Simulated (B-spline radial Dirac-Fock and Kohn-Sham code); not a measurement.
Francium in charge state +1 (Fr⁺). Level of theory: independent-particle Coulomb rates on relativistic LDA orbitals, configuration-average energies from Dirac–Fock; calculated with a B-spline radial atomic code. Widths ruled by Coster–Kronig decay come out up to twice the measured ones in this model.

A figure with this caption is to be made: «Auger and Coster–Kronig groups that fill an N4 (4d3/2) hole, as sticks. Kinetic energies count from the vacuum level; very weak lines are left out.» What will it show?

The strongest group is N4-N7O4 at 259.5 eV (13 % of the non-radiative width), followed by N4-N6O3 at 165.9 eV (12 %), N4-N6O5 at 257.5 eV (12 %), N4-N6O4 at 252.3 eV (11 %). The lines shown span 39.25 eV to 457.4 eV.

The result:

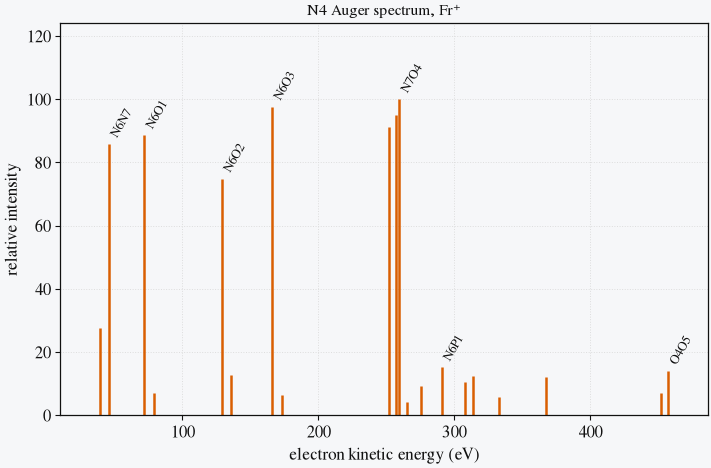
